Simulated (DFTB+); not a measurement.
# LaF₃: geometry relaxation (part 1 of 2)

- system: LaF₃, SMILES [F][La]([F])[F]
- method: GFN1-xTB, R-SCC, dispersion built in (DFTB+ 25.1)

The geometry comes from this level: GFN2-xTB.

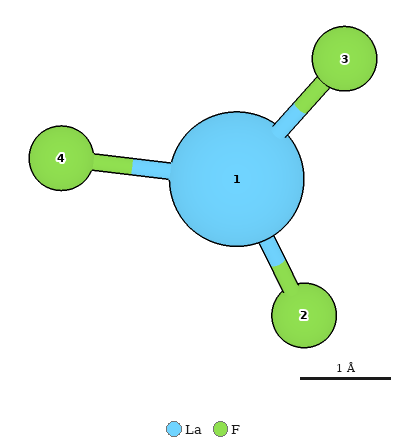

*The starting structure (ball-and-stick view, seen at a tilt; atoms are numbered from 1 in the order of the input). Sticks mark near contacts.*

Bond lengths as drawn: F–La 1.97 Å.

## Input (dftb_in.hsd)
```
Geometry = GenFormat {
  4 C
  La F
     1  1      0.000600     -0.000530      0.024790
     2  2      1.971280     -0.023140      0.003510
     3  2     -0.965190      1.719700     -0.022890
     4  2     -1.006700     -1.696020     -0.005410
}

Driver = gDIIS {
  MovedAtoms = 1:-1
  MaxForceComponent = 0.001
  MaxSteps = 100
  AppendGeometries = Yes
}

Hamiltonian = xTB {
  Method = "GFN1-xTB"
  Filling = Fermi {
    Temperature [K] = 300
  }
}

Analysis = {
  PrintForces = Yes
}

Options = {
  WriteResultsTag = Yes
}

ParserOptions = {
  ParserVersion = 14
}
```

Run on 1 thread of Intel Xeon (Granite Rapids), 192 GiB of memory available, shared host.

Command:
```bash
dftb+ > dftb.out
```

## Output
```
|  DFTB+ development version (commit: a23bfb2)

Reading input file 'dftb_in.hsd'
Parser version: 14

--------------------------------------------------------------------------------
WARNING!
-> This driver is deprecated and will be removed in future versions.
Please use the GeometryOptimisation driver instead.
Path: dftbplusinput/Driver/gDIIS
Line: 10-15 (File: dftb_in.hsd)

Processed input in HSD format written to 'dftb_pin.hsd'

Starting initialization...
--------------------------------------------------------------------------------
OpenMP threads:              1
Chosen random seed:          334275011
Current stacksize:           unlimited
Mode:                        Modified gDIIS relaxation
WARNING!
-> This geometry optimisation method requires force related energies for accurate minimisation.
Self consistent charges:     Yes
SCC-tolerance:                 0.100000E-04
Max. scc iterations:                    100
Shell resolved Hubbard:      Yes
Spin polarisation:           No
Nr. of up electrons:            12.000000
Nr. of down electrons:          12.000000
Periodic boundaries:         No
Electronic solver:           Relatively robust
Mixer:                       Broyden mixer
Mixing parameter:                  0.200000
Nr. of chrg. vec. in memory:            100
Max. SCC-cycles:                        100
Nr. of moved atoms:                       4
Max. nr. of geometry steps:             100
Force tolerance:               0.100000E-02
tblite library version:      0.3.0
-> parametrization:          GFN1-xTB
-> repulsion:                Yes
-> dispersion:               Yes
-> halogen bonding:          Yes
-> electrostatics:           Yes
   -> isotropic:             Yes
   -> anisotropic:           No
   -> third-order:           Yes
Electronic temperature:              0.950045E-03 H      0.258520E-01 eV
Initial charges:             Set automatically (system chrg:   0.000E+00)
Included shells:            La:  d, s, p
                             F:  s, p
Extra options:
                             Mulliken analysis
Force type                   original

--------------------------------------------------------------------------------

***  Geometry step: 0

 iSCC Total electronic   Diff electronic      SCC error
    1   -0.15005130E+02    0.00000000E+00    0.19918110E+01
    2   -0.15430198E+02   -0.15005130E+02    0.15296470E+01
    3   -0.12452376E+03   -0.42506812E+00    0.99604149E+01
    4   -0.12418495E+03   -0.10909356E+03    0.99568652E+01
    5   -0.12235102E+03    0.33880350E+00    0.98738990E+01
    6   -0.16145080E+02    0.18339287E+01    0.53397943E+01
    7   -0.13596384E+03    0.10620594E+03    0.88071470E+01
    8   -0.14105526E+03   -0.11981876E+03    0.10363699E+02
    9   -0.14531003E+02   -0.50914207E+01    0.52701538E+01
   10   -0.14170122E+02    0.12652426E+03    0.36233241E+01
   11   -0.15112151E+02    0.36088151E+00    0.19527314E+01
   12   -0.13793764E+03   -0.94202873E+00    0.99398686E+01
   13   -0.14161908E+02   -0.12282549E+03    0.40211368E+01
   14   -0.86642252E+02    0.12377573E+03    0.91991177E+01
   15   -0.12911860E+03   -0.72480343E+02    0.90405098E+01
   16   -0.12763326E+03   -0.42476350E+02    0.84174348E+01
   17   -0.13605483E+03    0.14853372E+01    0.86670407E+01
   18   -0.13787456E+03   -0.84215690E+01    0.89673824E+01
   19   -0.13619714E+03   -0.18197231E+01    0.87755820E+01
   20   -0.16224529E+02    0.16774164E+01    0.27699407E+01
   21   -0.13058889E+03    0.11997261E+03    0.99413500E+01
   22   -0.15315503E+02   -0.11436436E+03    0.32482581E+01
   23   -0.77402222E+02    0.11527339E+03    0.95745556E+01
   24   -0.98042722E+02   -0.62086719E+02    0.57080898E+01
   25   -0.13935579E+03   -0.20640500E+02    0.58190789E+01
   26   -0.13949558E+03   -0.41313072E+02    0.50106444E+01
   27   -0.14052564E+03   -0.13978435E+00    0.44786165E+01
   28   -0.14065118E+03   -0.10300667E+01    0.44426495E+01
   29   -0.14058044E+03   -0.12553465E+00    0.43422034E+01
   30   -0.14105703E+03    0.70734868E-01    0.40617792E+01
   31   -0.14144466E+03   -0.47658966E+00    0.38476812E+01
   32   -0.14147376E+03   -0.38762627E+00    0.38510148E+01
   33   -0.14188076E+03   -0.29102737E-01    0.35671510E+01
   34   -0.14234895E+03   -0.40699873E+00    0.30111030E+01
   35   -0.14257620E+03   -0.46818364E+00    0.25567517E+01
   36   -0.14265205E+03   -0.22725542E+00    0.20017534E+01
   37   -0.14256236E+03   -0.75850612E-01    0.16761441E+01
   38   -0.14253405E+03    0.89688727E-01    0.16477763E+01
   39   -0.14253414E+03    0.28311130E-01    0.16535213E+01
   40   -0.14253568E+03   -0.83543935E-04    0.15787045E+01
   41   -0.14264443E+03   -0.15409874E-02    0.12294797E+01
   42   -0.14275187E+03   -0.10875380E+00    0.89830527E+00
   43   -0.14304159E+03   -0.10743896E+00    0.82747613E+00
   44   -0.14302775E+03   -0.28972013E+00    0.47647191E+00
   45   -0.14305357E+03    0.13836299E-01    0.23358750E+00
   46   -0.14305111E+03   -0.25817151E-01    0.16212809E+00
   47   -0.14305009E+03    0.24563363E-02    0.12069469E+00
   48   -0.14304929E+03    0.10262393E-02    0.10810737E+00
   49   -0.14305109E+03    0.79918672E-03    0.12078157E+00
   50   -0.14305429E+03   -0.17973751E-02    0.12079865E+00
   51   -0.14306451E+03   -0.31999063E-02    0.54632991E-01
   52   -0.14306569E+03   -0.10228786E-01    0.21177466E-01
   53   -0.14306574E+03   -0.11739888E-02    0.87181760E-02
   54   -0.14306574E+03   -0.50452213E-04    0.39115643E-02
   55   -0.14306574E+03   -0.44903322E-05    0.97179300E-03
   56   -0.14306574E+03   -0.91040775E-06    0.11590005E-03
   57   -0.14306574E+03   -0.60360350E-07    0.23952594E-04
   58   -0.14306574E+03    0.88138563E-09    0.37759101E-05

Total Energy:                     -143.0657371352 H        -3893.0168 eV
Extrapolated to 0K:               -143.0657375127 H        -3893.0168 eV
Total Mermin free energy:         -143.0657378902 H        -3893.0168 eV
Force related energy:             -143.0657378902 H        -3893.0168 eV

Maximal force component:             0.375215E+01
Averaged force norm:                 0.324533E+01

--------------------------------------------------------------------------------

***  Geometry step: 1

 iSCC Total electronic   Diff electronic      SCC error
    1   -0.12325317E+03    0.00000000E+00    0.18017753E+01
    2   -0.12325317E+03    0.19812578E+02    0.14414847E+01
    3   -0.12325317E+03   -0.16902780E-05    0.13266477E-03
    4   -0.12325317E+03   -0.29978635E-05    0.27676028E-04
    5   -0.12325317E+03   -0.67686301E-10    0.58318060E-06

Total Energy:                     -123.2539968532 H        -3353.9119 eV
Extrapolated to 0K:               -123.2539968532 H        -3353.9119 eV
Total Mermin free energy:         -123.2539968532 H        -3353.9119 eV
Force related energy:             -123.2539968532 H        -3353.9119 eV

Maximal force component:             0.842496E+00
Averaged force norm:                 0.739275E+00

--------------------------------------------------------------------------------

***  Geometry step: 2

 iSCC Total electronic   Diff electronic      SCC error
    1   -0.12047854E+03    0.00000000E+00    0.10194725E-01
    2   -0.12047854E+03    0.27746320E+01    0.81558567E-02
    3   -0.12047854E+03   -0.12123280E-09    0.73861880E-06

Total Energy:                     -120.4792100059 H        -3278.4061 eV
Extrapolated to 0K:               -120.4792100059 H        -3278.4061 eV
Total Mermin free energy:         -120.4792100059 H        -3278.4061 eV
Force related energy:             -120.4792100059 H        -3278.4061 eV

Maximal force component:             0.638967E+00
Averaged force norm:                 0.564596E+00

--------------------------------------------------------------------------------

***  Geometry step: 3

 iSCC Total electronic   Diff electronic      SCC error
    1   -0.13677964E+03    0.00000000E+00    0.13647608E+01
    2   -0.13416627E+03   -0.16301102E+02    0.20713016E+01
    3   -0.11999772E+03    0.26133676E+01    0.41174705E+01
    4   -0.11411588E+03    0.14168557E+02    0.44485655E+01
    5   -0.11414510E+03    0.58818320E+01    0.36054474E+01
    6   -0.13317368E+03   -0.29219845E-01    0.12084105E+01
    7   -0.13649493E+03   -0.19028580E+02    0.45579980E+00
    8   -0.13583344E+03   -0.33212432E+01    0.63207931E+00
    9   -0.13663037E+03    0.66148280E+00    0.43520169E+00
   10   -0.13677689E+03   -0.79692762E+00    0.17539184E+00
   11   -0.13684833E+03   -0.14651703E+00    0.60308795E-01
   12   -0.13685749E+03   -0.71440588E-01    0.16791949E-01
   13   -0.13685777E+03   -0.91604310E-02    0.86670125E-02
   14   -0.13685709E+03   -0.27800579E-03    0.26974606E-01
   15   -0.13685772E+03    0.67864222E-03    0.10296281E-01
   16   -0.13685776E+03   -0.63465045E-03    0.41728345E-02
   17   -0.13685776E+03   -0.37347936E-04    0.32495607E-02
   18   -0.13685777E+03   -0.20549389E-05    0.14186255E-02
   19   -0.13685778E+03   -0.10820499E-04    0.12758873E-03
   20   -0.13685778E+03   -0.41844291E-05    0.22755738E-04
   21   -0.13685778E+03   -0.31017549E-07    0.18719805E-05

Total Energy:                     -136.8582974701 H        -3724.1038 eV
Extrapolated to 0K:               -136.8582974701 H        -3724.1038 eV
Total Mermin free energy:         -136.8582974701 H        -3724.1038 eV
Force related energy:             -136.8582974701 H        -3724.1038 eV

Maximal force component:             0.224674E+01
Averaged force norm:                 0.218313E+01

--------------------------------------------------------------------------------

***  Geometry step: 4

 iSCC Total electronic   Diff electronic      SCC error
    1   -0.11636127E+03    0.00000000E+00    0.12713940E+01
    2   -0.11636127E+03    0.20496514E+02    0.10171152E+01
    3   -0.11636127E+03   -0.42744830E-09    0.81359872E-04
    4   -0.11636127E+03   -0.77454843E-09    0.24519151E-08

Total Energy:                     -116.3615207023 H        -3166.3581 eV
Extrapolated to 0K:               -116.3615207023 H        -3166.3581 eV
Total Mermin free energy:         -116.3615207023 H        -3166.3581 eV
Force related energy:             -116.3615207023 H        -3166.3581 eV

Maximal force component:             0.399469E+00
Averaged force norm:                 0.351608E+00

--------------------------------------------------------------------------------

***  Geometry step: 5

 iSCC Total electronic   Diff electronic      SCC error
    1   -0.11265651E+03    0.00000000E+00    0.26277830E-04
    2   -0.11265651E+03    0.37047534E+01    0.21022264E-04
    3   -0.11265651E+03    0.00000000E+00    0.10658141E-13

Total Energy:                     -112.6565534807 H        -3065.5408 eV
Extrapolated to 0K:               -112.6565534807 H        -3065.5408 eV
Total Mermin free energy:         -112.6565534807 H        -3065.5408 eV
Force related energy:             -112.6565534807 H        -3065.5408 eV

Maximal force component:             0.231702E+00
Averaged force norm:                 0.201428E+00

--------------------------------------------------------------------------------

***  Geometry step: 6

 iSCC Total electronic   Diff electronic      SCC error
    1   -0.10950978E+03    0.00000000E+00    0.17233191E-07

Total Energy:                     -109.5097801013 H        -2979.9127 eV
Extrapolated to 0K:               -109.5097801013 H        -2979.9127 eV
Total Mermin free energy:         -109.5097801013 H        -2979.9127 eV
Force related energy:             -109.5097801013 H        -2979.9127 eV

Maximal force component:             0.122515E+00
Averaged force norm:                 0.105523E+00

--------------------------------------------------------------------------------

***  Geometry step: 7

 iSCC Total electronic   Diff electronic      SCC error
    1   -0.10635975E+03    0.00000000E+00    0.17233205E-07

Total Energy:                     -106.3597503322 H        -2894.1961 eV
Extrapolated to 0K:               -106.3597503322 H        -2894.1961 eV
Total Mermin free energy:         -106.3597503322 H        -2894.1961 eV
Force related energy:             -106.3597503322 H        -2894.1961 eV
```

The DFTB+ run behind this (4 atoms in its input) took 0.22 s of wall time on one thread of Intel Xeon 6975P-C (Granite Rapids). The machine was shared with other jobs, which can slow a run.
